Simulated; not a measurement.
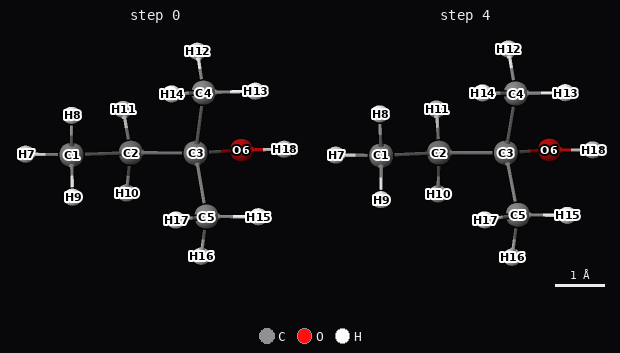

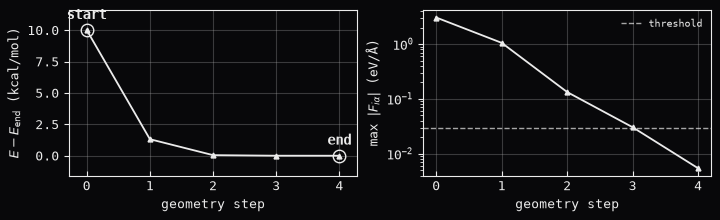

First and last geometry of a relaxation of C$_{5}$H$_{12}$O (coarse preliminary run), with the history of the run. Style: ball-and-stick. Shown at a tilt.

The start comes from a force field.

These are results of RKS PBE-D4/def2-SVP, not measurements. Settings: force threshold 0.03 eV/Å; at most 200 steps.

Read the history and describe the run.

It converged. Over 4 geometry steps the energy falls by 10.0 kcal/mol. The largest force component goes from 3 to 0.0054 eV/Å. H18 moves most after the best rigid fit: 0.093 Å. Largest moves by element: H 0.093 Å, O 0.060 Å, C 0.050 Å. Near-neighbour distances that change, for instance: C4–H12 1.046 → 1.108 Å, C1–H8 1.060 → 1.109 Å, C1–C2 1.572 → 1.527 Å, C1–H9 1.072 → 1.109 Å. Bond angles that change, for instance: C1–C2–H11 104.5° → 110.3°, C3–C2–H11 112.0° → 106.8°, C1–C2–H10 106.7° → 110.3°.

The run behind this (18 atoms in its input) needed 16 s of wall time on 2 threads of AMD EPYC 7R13. The command was `dft run in.yaml --threads 2 --pin off --events-out ev --progress --plain --max-ram 31744MiB --backend cpu`. The host was shared, so the time is rough. The program was a development build.
